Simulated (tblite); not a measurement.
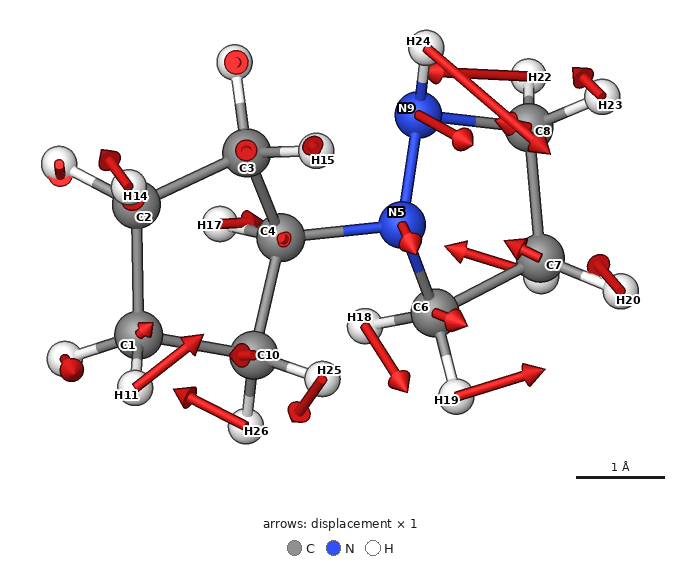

A relaxation of C₈H₁₆N₂. The starting structure is drawn; red arrows show the displacements, at their true length. The two geometries are superimposed by the best rigid fit.

A ball-and-stick model, seen from a free direction.

All numbers below come from tblite 0.8.0, GFN2-xTB geometry optimisation, gas phase. 

Q: What happened in the run?

A: Over 264 geometry steps the energy falls by 30.4 kJ/mol. The atom that moves furthest after the best rigid fit is an H atom (2.06 Å). By element the largest moves are H 2.06 Å, N 1.25 Å, C 0.55 Å. Near-neighbour distances that change, for instance: C–C 1.513 → 1.545 Å, C–H 1.113 → 1.092 Å, N–N 1.440 → 1.421 Å, C–C 1.514 → 1.524 Å. Among the angles between lasting bonds that change: N–N–H 111.7° → 106.4°, N–C–H 112.3° → 107.7°, C–C–C 106.8° → 102.5°. Among other motions, torsion angles change about N–N by about 80°, C–N by about 70°, C–N by about 60°.
